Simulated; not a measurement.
## Geometry relaxation of CH6FOSn (part 2 of 2)

CH6FOSn, multiplicity 2; UKS PBE-D4/def2-mTZVP. It belongs to a series of runs on one base structure; here: end point A relaxed.

Geometry of the input (Å):
```
Sn 0.1070  0.1116  0.3702
H  -0.4082  -1.0975  1.5551
C  2.0405  0.0856  -0.5252
H  2.3215  -0.9516  -0.7418
H  2.0401  0.6587  -1.4585
H  2.7650  0.5217  0.1712
H  -1.1045  1.2587  -0.0564
O  -0.6467  -1.7135  -0.4513
H  -1.6099  -1.7926  -0.2874
F  0.5326  0.6743  2.2777
```

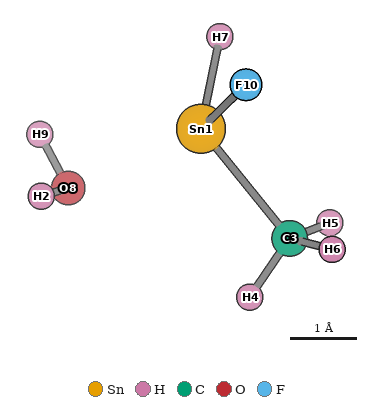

*The geometry at step 14 of the log (ball-and-stick view, seen at a tilt; atoms are numbered from 1 in the order of the input).*

## Trajectory as extended XYZ, continued
```
10
Properties=species:S:1:pos:R:3:forces:R:3 step=6 energy=-11724.61636
Sn    0.1371    0.1965    0.4582   -0.0208  -0.0689  -0.1282
H    -0.3921   -1.4481    1.2842   -0.0129  -0.0114  -0.0427
C     2.0472    0.0836   -0.5017    0.0051   0.0094  -0.0278
H     2.3006   -0.9724   -0.6541   -0.0001   0.0116   0.0079
H     2.0192    0.5919   -1.4740   -0.0051  -0.0044   0.0195
H     2.7920    0.5593    0.1464    0.0064  -0.0056  -0.0032
H    -1.1248    1.2626   -0.0364    0.0078   0.0016   0.0059
O    -0.6656   -1.7107   -0.3706   -0.0512  -0.0245   0.0150
H    -1.6438   -1.7102   -0.2656    0.0353  -0.0006  -0.0037
F     0.5677    0.9030    2.2675    0.0355   0.0927   0.1573
10
Properties=species:S:1:pos:R:3:forces:R:3 step=7 energy=-11724.63019
Sn    0.1530    0.2039    0.4928    0.0249   0.1486  -0.0476
H    -0.3741   -1.4857    1.1642   -0.0623  -0.1315  -0.1115
C     2.0526    0.0846   -0.4907    0.0098   0.0035  -0.0211
H     2.3050   -0.9721   -0.6355    0.0065  -0.0069   0.0007
H     2.0038    0.5810   -1.4676    0.0012   0.0080  -0.0036
H     2.8101    0.5680    0.1366   -0.0084   0.0022   0.0078
H    -1.1103    1.2554   -0.0291    0.0062   0.0066  -0.0062
O    -0.6949   -1.7362   -0.3651   -0.0793  -0.0561   0.1616
H    -1.6720   -1.7137   -0.2400    0.0727  -0.0024  -0.0409
F     0.5640    0.9701    2.2881    0.0286   0.0280   0.0608
10
Properties=species:S:1:pos:R:3:forces:R:3 step=8 energy=-11724.69215
Sn    0.1731    0.2188    0.5347    0.0788   0.3299   0.0321
H    -0.3738   -1.5322    1.0360   -0.2476  -0.3413  -0.5803
C     2.0587    0.0898   -0.4805    0.0351   0.0161  -0.0305
H     2.3128   -0.9678   -0.6135    0.0102  -0.0093  -0.0014
H     1.9898    0.5716   -1.4635    0.0018   0.0103  -0.0056
H     2.8254    0.5851    0.1267   -0.0101   0.0014   0.0062
H    -1.0876    1.2554   -0.0254   -0.0034   0.0192  -0.0222
O    -0.7288   -1.7849   -0.3490   -0.0949  -0.0086   0.6520
H    -1.7070   -1.7209   -0.2216    0.1902  -0.0300  -0.0696
F     0.5747    1.0406    2.3098    0.0399   0.0122   0.0192
10
Properties=species:S:1:pos:R:3:forces:R:3 step=9 energy=-11724.97752
Sn    0.2101    0.2540    0.5992    0.1366   0.5633   0.2226
H    -0.4127   -1.5852    0.8550   -0.7183  -0.9628  -1.7849
C     2.0736    0.1040   -0.4663    0.0918   0.0421  -0.0581
H     2.3229   -0.9553   -0.5923    0.0084  -0.0135  -0.0002
H     1.9768    0.5731   -1.4531    0.0016   0.0174  -0.0102
H     2.8577    0.6049    0.1138   -0.0091   0.0059   0.0084
H    -1.0523    1.2610   -0.0209   -0.0100   0.0662  -0.0574
O    -0.7860   -1.8888   -0.3330    0.1344   0.3581   1.8966
H    -1.7587   -1.7592   -0.1939    0.2991  -0.0961  -0.1534
F     0.6059    1.1470    2.3451    0.0654   0.0194  -0.0635
10
Properties=species:S:1:pos:R:3:forces:R:3 step=10 energy=-11725.50792
Sn    0.2475    0.3126    0.6681    0.1025   0.4096   0.2083
H    -0.4757   -1.6722    0.6929   -0.8501  -1.4343  -2.1196
C     2.0869    0.1237   -0.4553    0.1265   0.0656  -0.0251
H     2.3244   -0.9388   -0.5795   -0.0128  -0.0049   0.0159
H     1.9712    0.5868   -1.4427   -0.0170   0.0328  -0.0051
H     2.8871    0.6196    0.1062    0.0313   0.0157  -0.0031
H    -1.0168    1.2826   -0.0287   -0.0099   0.1234  -0.0557
O    -0.8413   -2.0334   -0.3011    0.0447   0.9900   2.3446
H    -1.7973   -1.7822   -0.1848    0.4853  -0.2922  -0.2925
F     0.6515    1.2567    2.3784    0.0996   0.0944  -0.0677
10
Properties=species:S:1:pos:R:3:forces:R:3 step=11 energy=-11725.84201
Sn    0.2807    0.3729    0.7168   -0.0184   0.0988   0.1597
H    -0.5563   -1.8222    0.5990   -0.0969  -0.7503  -0.5384
C     2.1061    0.1530   -0.4413    0.1057   0.0264  -0.0062
H     2.3211   -0.9145   -0.5673   -0.0053   0.0118   0.0112
H     1.9695    0.6143   -1.4271   -0.0088   0.0380  -0.0020
H     2.9286    0.6359    0.0994    0.0114   0.0223  -0.0007
H    -0.9753    1.3358   -0.0267    0.0052   0.1148  -0.0339
O    -0.9100   -2.1663   -0.2826   -0.4016   0.7069   0.8572
H    -1.8365   -1.8251   -0.2043    0.3183  -0.3496  -0.3441
F     0.7094    1.3715    2.3879    0.0904   0.0808  -0.1029
10
Properties=species:S:1:pos:R:3:forces:R:3 step=12 energy=-11725.92522
Sn    0.2799    0.3449    0.7819    0.1770   0.4418   0.0656
H    -0.6046   -1.9540    0.5830   -0.1164  -0.5454  -0.4131
C     2.0968    0.1656   -0.4097    0.0671  -0.1647  -0.0089
H     2.3192   -0.8995   -0.5396    0.0626   0.0012  -0.0534
H     1.9297    0.6259   -1.3916   -0.0412   0.0264   0.0067
H     2.9286    0.6573    0.1092   -0.0667   0.0311   0.0522
H    -0.9404    1.3421    0.0089   -0.0675  -0.0127   0.0000
O    -0.9381   -2.1983   -0.3264   -0.2740   0.5563   0.6622
H    -1.8578   -1.8439   -0.2711    0.2731  -0.2584  -0.2344
F     0.8240    1.5153    2.3092   -0.0138  -0.0757  -0.0771
10
Properties=species:S:1:pos:R:3:forces:R:3 step=13 energy=-11725.98906
Sn    0.3051    0.4095    0.7779   -0.1271  -0.1824   0.0383
H    -0.6919   -2.1236    0.6284    0.0568  -0.2424  -0.9964
C     2.1153    0.1654   -0.4160    0.0026   0.0419  -0.0082
H     2.3426   -0.8983   -0.5524   -0.0331   0.0177   0.0179
H     1.9437    0.6332   -1.3939    0.0496   0.0150  -0.0099
H     2.9385    0.6604    0.1135   -0.0014   0.0197  -0.0223
H    -0.9684    1.3489    0.0062    0.0628   0.0527  -0.0032
O    -0.9148   -2.1089   -0.3533   -0.5653   0.3249   1.4320
H    -1.8787   -1.8852   -0.2761    0.4969  -0.1386  -0.4139
F     0.8460    1.5540    2.3193    0.0582   0.0915  -0.0343
10
Properties=species:S:1:pos:R:3:forces:R:3 step=14 energy=-11726.05301
Sn    0.2644    0.3346    0.7561    0.1077   0.1263   0.0611
H    -0.6944   -2.2358    0.6519    0.0502  -0.2559   0.1681
C     2.0960    0.1664   -0.4264   -0.0297  -0.0718   0.0179
H     2.3185   -0.8968   -0.5694    0.0772  -0.0003  -0.0549
H     1.9623    0.6518   -1.4024   -0.0289  -0.0007   0.0309
H     2.9079    0.6487    0.1320   -0.0287   0.0008   0.0078
H    -0.9491    1.3331   -0.0176   -0.0897   0.0239  -0.0695
O    -0.8602   -1.9704   -0.2717    0.0483   0.0324  -0.1294
H    -1.8190   -1.7933   -0.2722   -0.1740   0.0441  -0.1007
F     0.8110    1.5171    2.2735    0.0676   0.1012   0.0687
10
Properties=species:S:1:pos:R:3:forces:R:3 step=15 energy=-11726.09665
Sn    0.2650    0.3759    0.8283    0.0338   0.0501   0.0764
H    -0.6699   -2.3784    0.5490    0.0066   0.0698  -0.3282
C     2.0629    0.1273   -0.3963    0.0057   0.0318  -0.0138
H     2.3069   -0.9320   -0.5372   -0.0378  -0.0033   0.0253
H     1.8840    0.5923   -1.3756    0.0178   0.0056   0.0219
H     2.8879    0.6341    0.1205   -0.0232   0.0088  -0.0169
H    -0.9754    1.3358    0.0208    0.0136  -0.0340  -0.0180
O    -0.8129   -1.8979   -0.2997   -0.0575  -0.2097   0.3656
H    -1.7819   -1.7622   -0.3031    0.0008   0.0424  -0.0924
F     0.8707    1.6604    2.2471    0.0403   0.0384  -0.0199
10
Properties=species:S:1:pos:R:3:forces:R:3 step=16 energy=-11726.11483
Sn    0.2932    0.4341    0.8863   -0.0053   0.0414   0.0676
H    -0.7105   -2.5373    0.4417    0.0973   0.2227  -0.2805
C     2.0606    0.1357   -0.3758    0.0201   0.0214  -0.0172
H     2.2888   -0.9304   -0.4961   -0.0288   0.0229   0.0309
H     1.8635    0.5783   -1.3630    0.0152  -0.0008   0.0547
H     2.9014    0.6474    0.1116   -0.0378  -0.0129  -0.0355
H    -0.9679    1.3474    0.0416    0.0490  -0.0406   0.0389
O    -0.8313   -1.8902   -0.2915   -0.2489  -0.3213   0.3618
H    -1.8087   -1.8131   -0.3318    0.1591   0.1104  -0.1059
F     0.9484    1.7835    2.2309   -0.0199  -0.0433  -0.1149
10
Properties=species:S:1:pos:R:3:forces:R:3 step=17 energy=-11726.11820
Sn    0.2866    0.4202    0.9138    0.3744  -0.0145   0.2161
H    -0.7397   -2.5991    0.3982    0.0257   0.1969  -0.1971
C     2.0465    0.1316   -0.3584    0.0027  -0.0303  -0.0190
H     2.2855   -0.9325   -0.4712   -0.0119   0.0188   0.0046
H     1.8291    0.5650   -1.3453    0.0165  -0.0134   0.0361
H     2.8868    0.6599    0.1114   -0.0579  -0.0113  -0.0098
H    -0.9580    1.3112    0.0879   -0.2483   0.0965  -0.1416
O    -0.8068   -1.9066   -0.2962   -0.3166  -0.1279   0.2043
H    -1.7739   -1.7370   -0.3486    0.2758  -0.0322  -0.0280
F     0.9814    1.8428    2.1622   -0.0605  -0.0825  -0.0655
10
Properties=species:S:1:pos:R:3:forces:R:3 step=18 energy=-11726.12779
Sn    0.3083    0.4141    0.9345    0.1021   0.0502   0.0734
H    -0.7331   -2.5772    0.3844    0.0332   0.0813  -0.0902
C     2.0509    0.1252   -0.3571    0.0187  -0.0096  -0.0158
H     2.2958   -0.9381   -0.4618   -0.0005   0.0157   0.0058
H     1.8226    0.5491   -1.3452    0.0036  -0.0128   0.0301
H     2.8885    0.6657    0.1022   -0.0203  -0.0194  -0.0139
H    -0.9751    1.2784    0.1023   -0.0913   0.0029  -0.0330
O    -0.8160   -1.8733   -0.2916   -0.1985  -0.0982   0.0956
H    -1.7858   -1.7519   -0.3707    0.1687   0.0297  -0.0214
F     0.9812    1.8636    2.1567   -0.0158  -0.0398  -0.0306
10
Properties=species:S:1:pos:R:3:forces:R:3 step=19 energy=-11726.13370
Sn    0.3336    0.4218    0.9748    0.0247  -0.0470   0.0429
H    -0.7573   -2.5677    0.3644   -0.0072  -0.0089  -0.0109
C     2.0493    0.1127   -0.3487   -0.0024   0.0123   0.0063
H     2.2948   -0.9512   -0.4352   -0.0156  -0.0176   0.0152
H     1.7925    0.5098   -1.3383   -0.0090   0.0136  -0.0473
H     2.8994    0.6646    0.0685    0.0025   0.0119   0.0229
H    -1.0291    1.1873    0.1596   -0.0042   0.0248  -0.0066
O    -0.7909   -1.8497   -0.2963    0.0209  -0.0109   0.0061
H    -1.7460   -1.6965   -0.4293   -0.0025   0.0190   0.0020
F     0.9910    1.9243    2.1342   -0.0072   0.0028  -0.0307
10
Properties=species:S:1:pos:R:3:forces:R:3 step=20 energy=-11726.13558
Sn    0.3536    0.4140    1.0161   -0.0720   0.0587  -0.0559
H    -0.7889   -2.5994    0.3275   -0.0288   0.1221  -0.1089
C     2.0407    0.1046   -0.3439    0.0333  -0.0041   0.0375
H     2.2884   -0.9600   -0.4134    0.0020  -0.0180   0.0053
H     1.7670    0.4815   -1.3369   -0.0376   0.0195  -0.0245
H     2.8943    0.6680    0.0507    0.0076   0.0059   0.0102
H    -1.0466    1.1392    0.2040    0.0591  -0.0337   0.0472
O    -0.7618   -1.8406   -0.2910   -0.0030  -0.1047   0.0837
H    -1.7017   -1.6326   -0.4593    0.0367  -0.0207   0.0281
F     0.9923    1.9807    2.0999    0.0028  -0.0251  -0.0225
10
Properties=species:S:1:pos:R:3:forces:R:3 step=21 energy=-11726.13650
Sn    0.3491    0.4151    1.0082   -0.0318   0.0191   0.0012
H    -0.7992   -2.6132    0.3185   -0.0100   0.0464  -0.0323
C     2.0428    0.1060   -0.3422    0.0064  -0.0002   0.0076
H     2.2930   -0.9583   -0.4113   -0.0031  -0.0067   0.0028
H     1.7671    0.4834   -1.3352   -0.0080   0.0070  -0.0185
H     2.8935    0.6722    0.0551   -0.0031   0.0050   0.0065
H    -1.0522    1.1431    0.2061    0.0438  -0.0252   0.0172
O    -0.7596   -1.8461   -0.2856   -0.0019  -0.0326   0.0160
H    -1.6961   -1.6233   -0.4507    0.0085  -0.0110   0.0094
F     0.9989    1.9765    2.0909   -0.0008  -0.0018  -0.0101
10
Properties=species:S:1:pos:R:3:forces:R:3 step=22 energy=-11726.13692
Sn    0.3539    0.4117    1.0161    0.0004  -0.0010   0.0016
H    -0.8067   -2.6083    0.3160   -0.0014  -0.0004  -0.0011
C     2.0423    0.1052   -0.3406   -0.0036   0.0014  -0.0057
H     2.2945   -0.9587   -0.4068    0.0082  -0.0022   0.0011
H     1.7603    0.4785   -1.3342   -0.0035   0.0001   0.0058
H     2.8911    0.6769    0.0525    0.0054  -0.0016   0.0010
H    -1.0484    1.1229    0.2125   -0.0046   0.0032   0.0024
O    -0.7574   -1.8450   -0.2905    0.0014  -0.0012   0.0000
H    -1.6913   -1.6125   -0.4550   -0.0011   0.0012  -0.0006
F     0.9990    1.9848    2.0837   -0.0011   0.0005  -0.0043
```

## Summary

| quantity | value |
| --- | --- |
| outcome | converged |
| total energy | −11726.1370 eV |
| mean-field energy | −11725.9750 eV |
| ⟨S²⟩ | 0.751 |
| largest force (length of the vector) at the end | 0.009 eV/Å |
| wall time | 43 s (CPU time 2.7 min) |
| peak memory | 0.2 GiB |

Hardware used: 4 threads of Arm Neoverse V2. The host was shared with other jobs. The program was a development build.
